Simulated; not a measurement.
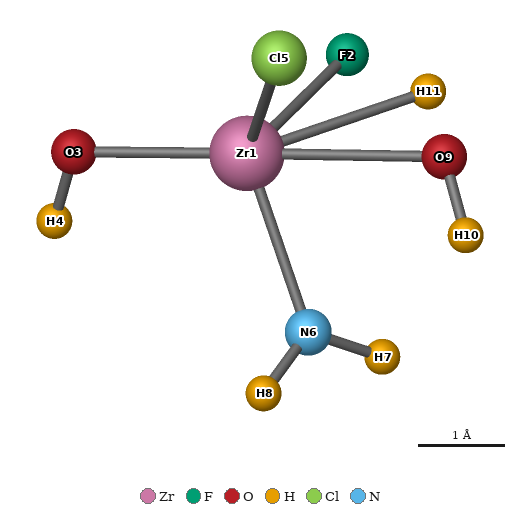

The structure of the first run (ball-and-stick view, seen at an oblique angle; atoms are numbered from 1 in the order of the input). Sticks mark near contacts. Bond lengths as drawn: Cl–Zr 2.52 Å, F–Zr 2.33 Å, H–N 1.06 Å, H–O 1.01 Å, H–Zr 2.36 Å, N–Zr 2.21 Å and O–Zr 2.07 to 2.37 Å.

# Mending a geometry relaxation on ZrNH5ClO2F

System: ZrNH5ClO2F.
Method of the first run: RKS PBE-D4/def2-SVP.

The run did not end well. The input holds or restrains some coordinates. Text and figures count atoms from 1; the logs count them from 0 in places.

## The input, the first run
```yaml
crystal:
  periodic: [false, false, false]
  atoms:
    - { symbol: Zr, position_ang: [0.0, 0.0, 0.0] }
    - { symbol: F, position_ang: [0.0, 0.0, 2.33] }
    - { symbol: O, position_ang: [1.952, 0.0, -0.6893] }
    - { symbol: H, position_ang: [2.2684, -0.9521, -0.806] }
    - { symbol: Cl, position_ang: [-1.1869, 2.0563, -0.8392] }
    - { symbol: "N", position_ang: [-1.0409, -1.8034, -0.7359] }
    - { symbol: H, position_ang: [-1.5759, -2.4197, -0.0595] }
    - { symbol: H, position_ang: [-1.0055, -2.0526, -1.7656] }
    - { symbol: O, position_ang: [-2.2491, 0.0072, 0.7473] }
    - { symbol: H, position_ang: [-2.796, -0.6214, 0.1765] }
    - { symbol: H, position_ang: [-1.3253, 0.0042, 1.9476] }
basis:
  gaussian: { orbitals: def2-SVP }
hamiltonian:
  xc: pbe
  dispersion: d4
relax:
  f_tol: 0.15
  max_steps: 25
  restrain:
    - { distance: [0, 8], at: 3.27, k: 30.0 }
    - { distance: [10, 1], at: 2.12, k: 30.0 }
    - { distance: [0, 1], at: 1.98, k: 30.0 }
    - { distance: [10, 8], at: 1.01, k: 30.0 }
output:
  orbitals: {}
```

Command:
```bash
dft run input.yaml --threads 4 --pin off --max-ram 5120MiB --backend cpu --events-out ev --progress --plain --runs-dir out
```

Hardware: 4 threads of Arm Neoverse V1, 24 GiB of memory available, shared host.

## Output, shortened to warnings, some set-up lines, iterations and results (the first run)
```
Error: geometry relaxation did not converge after 25 steps: max|allowed force component| = 7.06e-1 eV/Å without the restraints, 2.67e-1 eV/Å with the forces of `relax.restrain` added, the figure compared with `relax.f_tol` (threshold 1.5e-1). Raise `relax.max_steps` over both its present limit and 25, loosen `relax.f_tol`, or start from a geometry closer to equilibrium; or lower a very stiff …
[...]
mean field evaluation 1: about -22143.9099 eV, gradient 1.0e2 eV
mean field evaluation 2: about -21715.2006 eV, gradient 3.5e2 eV
mean field evaluation 4: about -22160.4448 eV, gradient 5.1e1 eV
mean field evaluation 8: about -22165.7214 eV, gradient 6.2e-1 eV
mean field evaluation 16: about -22165.6714 eV, gradient 4.7e-3 eV
[... 22 lines ...]
relax step  22: F+E_penalty+E_count = -22169.60023248 eV  Δ(F+E_penalty+E_count) = -3.519e-3 eV  max|allowed force component| = 9.606e-1 eV/Å  E_restraint = 0.00894660 eV  …
relax step  23: F+E_penalty+E_count = -22169.61564819 eV  Δ(F+E_penalty+E_count) = -1.542e-2 eV  max|allowed force component| = 6.983e-1 eV/Å  E_restraint = 0.00859208 eV  …
mean field evaluation 192: about -22169.3826 eV, gradient 7.2e-4 eV
relax step  24: F+E_penalty+E_count = -22169.62443933 eV  Δ(F+E_penalty+E_count) = -8.791e-3 eV  max|allowed force component| = 7.065e-1 eV/Å  E_restraint = 0.00807873 eV  …
relax step  25: F+E_penalty+E_count = -22169.61797589 eV  Δ(F+E_penalty+E_count) = +6.463e-3 eV  max|allowed force component| = 7.329e-1 eV/Å  E_restraint = 0.00747701 eV  …
  distance Zr 0 - O 8 = 3.2605 Å
  distance H 10 - F 1 = 2.1178 Å
  distance Zr 0 - F 1 = 1.9681 Å
  distance H 10 - O 8 = 0.9939 Å
[...]
```

### Diagnose this run and give a change of the input that cures it.

The run did not converge: “geometry relaxation did not converge after 25 steps: max|allowed force component| = 7.06e-1 eV/Å without the restraints, 2.67e-1 eV/Å with the forces of `relax.restrain` added, the figure compared with `relax.f_tol` (threshold 1.5e-1). Raise `relax.max_steps` over both its present limit and 25, loosen `relax.f_tol`, or start from a geometry closer to equilibrium …” Its last values aren't those of a finished run.

A run of the same system that converges differs from this input as follows (lines with − go, lines with + come):
```diff
-    - { distance: [0, 8], at: 3.27, k: 30.0 }
-    - { distance: [10, 1], at: 2.12, k: 30.0 }
-    - { distance: [0, 1], at: 1.98, k: 30.0 }
-    - { distance: [10, 8], at: 1.01, k: 30.0 }
+    - { distance: [0, 8], at: 2.07, k: 30.0 }
+    - { distance: [10, 1], at: 0.92, k: 30.0 }
+    - { distance: [0, 1], at: 3.18, k: 30.0 }
+    - { distance: [10, 8], at: 2.21, k: 30.0 }
```

## Output, shortened to warnings, some set-up lines, iterations and results (the second run)
```
[...]
mean field evaluation 1: about -22143.9099 eV, gradient 1.0e2 eV
mean field evaluation 2: about -21715.2006 eV, gradient 3.5e2 eV
mean field evaluation 4: about -22160.4448 eV, gradient 5.1e1 eV
mean field evaluation 8: about -22165.7214 eV, gradient 6.2e-1 eV
mean field evaluation 16: about -22165.6714 eV, gradient 4.7e-3 eV
[... 15 lines ...]
relax step  13: F+E_penalty+E_count = -22168.83565091 eV  Δ(F+E_penalty+E_count) = -3.181e-2 eV  max|allowed force component| = 1.047e0 eV/Å  E_restraint = 0.02524272 eV  …
relax step  14: F+E_penalty+E_count = -22168.78051349 eV  Δ(F+E_penalty+E_count) = +5.514e-2 eV  max|allowed force component| = 1.140e0 eV/Å  E_restraint = 0.05201720 eV  …
mean field evaluation 128: about -22168.6110 eV, gradient 1.7e-5 eV
relax step  15: F+E_penalty+E_count = -22168.85407792 eV  Δ(F+E_penalty+E_count) = -1.843e-2 eV  max|allowed force component| = 8.983e-1 eV/Å  E_restraint = 0.02458809 eV  …
relax step  16: F+E_penalty+E_count = -22168.86394682 eV  Δ(F+E_penalty+E_count) = -9.869e-3 eV  max|allowed force component| = 9.364e-1 eV/Å  E_restraint = 0.02326092 eV  …
  distance Zr 0 - O 8 = 2.0362 Å
  distance H 10 - F 1 = 0.9348 Å
  distance Zr 0 - F 1 = 3.1771 Å
  distance H 10 - O 8 = 2.1965 Å
1369 factors; their error is unknown
mean field -22168.62083845 eV, -814.6817893822 hartree, gradient 1.5e-5 eV, S^2 0.000000; 1 other end points of the search recorded, 0 dependent functions left out
the calculation of the forces begins
reference -22168.62093235 eV, -814.6817928330 hartree; 33, 33 occupied and 97, 97 virtual orbitals, 1369 factors
Total energy: -22168.86404072 eV, -814.6907269007 hartree
Atom 0 at    -0.658754    -0.210167    -0.434413 Å, force    -0.644969     0.033595     0.840787 eV/Å
Atom 1 at     0.483890    -0.052199     2.525929 Å, force     0.331972    -0.009907    -0.105906 eV/Å
Atom 2 at     1.260015    -0.265552    -0.232752 Å, force     0.128786    -0.019523     0.071297 eV/Å
Atom 3 at     1.925008    -0.232910     0.477933 Å, force    -0.111365     0.025201    -0.066026 eV/Å
Atom 4 at    -1.212745     1.630161    -1.855735 Å, force    -0.015496     0.004167     0.004344 eV/Å
Atom 5 at    -1.057831    -1.894648    -1.480272 Å, force    -0.054665    -0.027634    -0.043717 eV/Å
Atom 6 at    -1.989276    -2.291602    -1.657502 Å, force     0.049525     0.008910     0.001990 eV/Å
Atom 7 at    -0.362633    -2.445599    -1.998782 Å, force    -0.026081     0.017523     0.028211 eV/Å
Atom 8 at    -1.990366    -0.125406     1.103741 Å, force     0.936438    -0.019163    -0.507554 eV/Å
Atom 9 at    -2.915132     0.157324     1.198545 Å, force     0.053411    -0.008671     0.000962 eV/Å
Atom 10 at    -0.441376    -0.050902     2.659208 Å, force    -0.647555    -0.004497    -0.224389 eV/Å
Dipole moment:    -0.259843    -0.471517     0.373148 e Å
```

## The two runs side by side

| quantity | the first run | the second run |
| --- | --- | --- |
| outcome | not converged | converged |
| total energy (hartree) | – | −814.690727 |
| largest force (eV/Å) | – | 1.065 |
| basis functions | – | 130 |
| wall time (shared host) | 52 s | 37 s |
